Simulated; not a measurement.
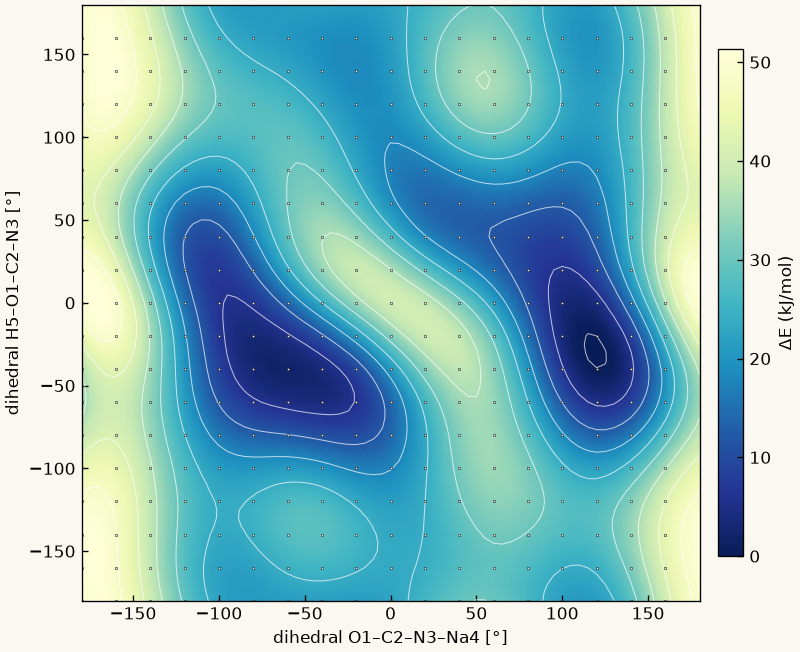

Energy landscape of CH₄NNaO, SMILES OC[NH][Na]. First axis: dihedral O1–C2–N3–Na4. Second axis: dihedral H5–O1–C2–N3. Nothing is relaxed (all other coordinates rigid). Grid: 18 × 18 points. Points are written as (first, second). Energies: kJ/mol, counted from the lowest grid point. Method: RKS PBE0-D4/def2-SVP.

The picture shows a smooth colour map with a few white contour lines, dots at the grid points. Between grid points the surface is interpolated. 

Question: Summarise what can be read from the map.

Answer: The lowest grid point is at (120°, −20°). There are further wells near (−60°, −40°) (1.9 kJ/mol above the lowest at that grid point); (120°, 160°) (19.9 kJ/mol above the lowest at that grid point). The highest grid point, (−160°, 140°), lies 51.3 kJ/mol above the lowest. On the interpolated surface the easiest way out of the lowest well to the well at about (115°, 160°) passes a barrier of about 22 kJ/mol. Round the minimum the valley is somewhat tilted: raising dihedral O1–C2–N3–Na4 shifts the best value of dihedral H5–O1–C2–N3 downwards (coupling k₁₂/√(k₁₁k₂₂) about 0.4).

The whole map (324 points run) took 7.3 min on 1 thread of AMD EPYC 9R45 96-Core Processor (Zen 5) (shared host).
